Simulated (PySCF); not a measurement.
# C5H12OSSi (SMILES CC[Si]1(OC)CSC1): what the fields show

```xyz
20

C     2.4188   -0.2051    0.2267
C     1.2361    0.7425    0.0359
Si   -0.4223   -0.1312   -0.3100
O    -1.6174    0.8586   -0.7874
C    -1.9051    2.1643   -0.3780
C    -0.3670   -1.5988   -1.5205
S    -0.4560   -2.8200   -0.1548
C    -0.8530   -1.4537    1.0093
H     2.2405   -0.8823    1.0576
H     2.5764   -0.8034   -0.6666
H     3.3303    0.3540    0.4290
H     1.4557    1.4218   -0.7906
H     1.1355    1.3664    0.9272
H    -1.0023    2.7770   -0.3748
H    -2.3369    2.1646    0.6245
H    -2.6252    2.5821   -1.0813
H    -1.2242   -1.7188   -2.1766
H     0.5423   -1.7488   -2.0927
H    -1.8979   -1.5254    1.3029
H    -0.2336   -1.5332    1.8979
```

Geometry: GFN2-xTB.

Level of theory: PySCF, PBE0/pcSseg-1, SCF density, gas phase, non-relativistic.

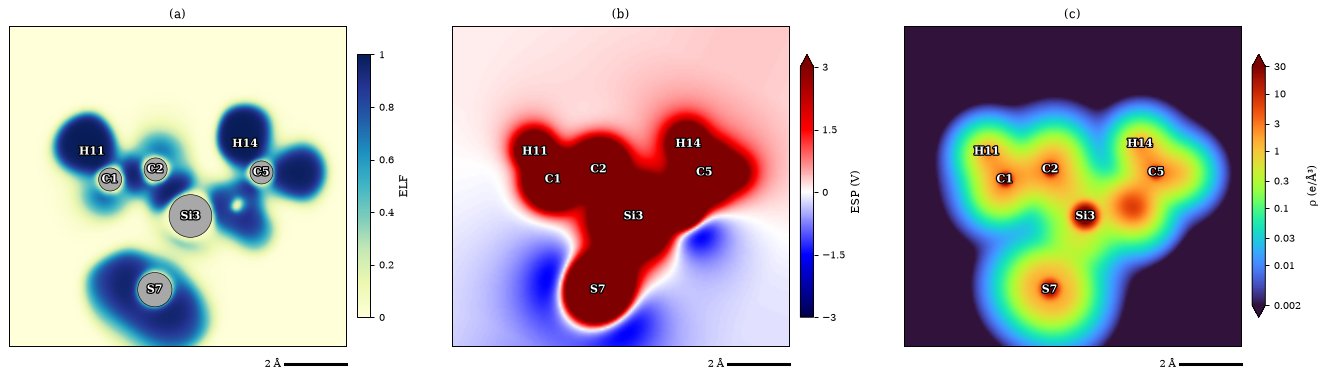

Figure 1. (a) ELF; (b) electrostatic potential; (c) total electron density on the plane of atoms C1, C2 and Si3. Grey discs cover the atomic cores in the ELF map.

Question: Describe what can be read from this map.

Answer:
- Atoms in the plane: C, Si, S and H.
- C–C (1.53 Å): ρ at the midpoint is about 1.6 e/Å³; the ELF peaks at about 0.95 between the atoms (a shared electron pair).
- C–Si (1.91 Å): ρ at the midpoint is about 0.93 e/Å³; the ELF peaks at about 0.95 between the atoms (localised, covalent bonding).
- C–H (1.09 Å): ρ at the midpoint is about 2 e/Å³; the ELF climbs to about 1 towards the hydrogen, as it does in any bond to H: an ordinary covalent bond to hydrogen.
- The ELF also peaks beside S7 and O4, away from the bonds: lone-pair regions.
- In this plane, outside the dense part of the molecule, the potential is most negative (−1.5 V) near S7.

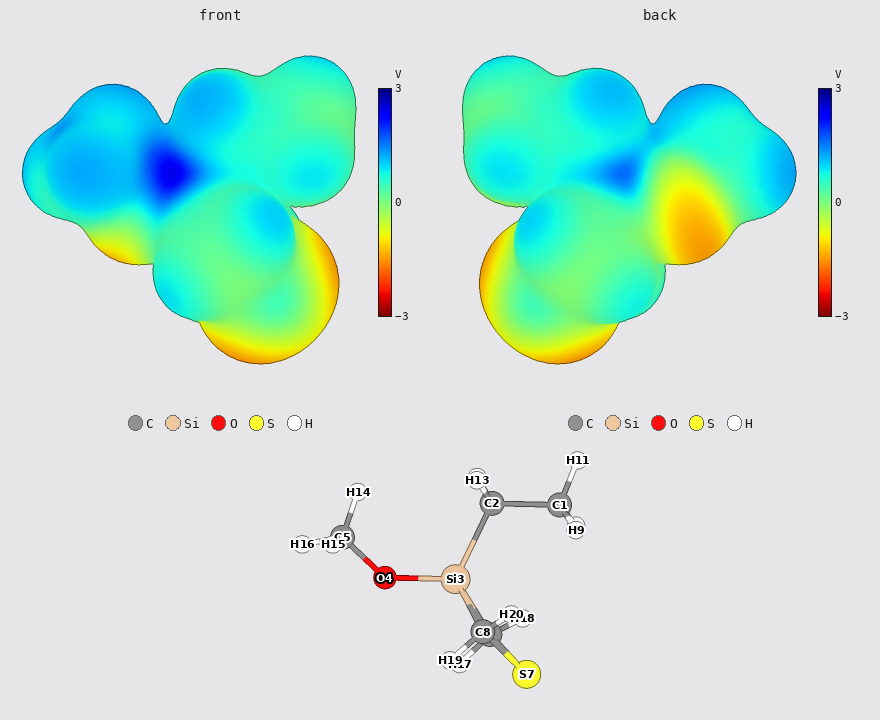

Figure 2. The molecular electrostatic potential painted on the density surface at 0.004 e/bohr³, seen from the front and from behind; red is negative and blue positive. The bare structure is drawn below in the same view.

Question: Describe the electrostatic potential map.

Answer: The most negative region (about −1.5 V) lies over O4 and S7, the most positive (about +2.2 V) over Si3.

Cost: the PBE0/pcSseg-1 NMR shielding run behind this (20 atoms in its input) took 93 s on one thread of Arm Neoverse N1, with a peak memory of 1 GiB. The host was shared, so the time is rough.
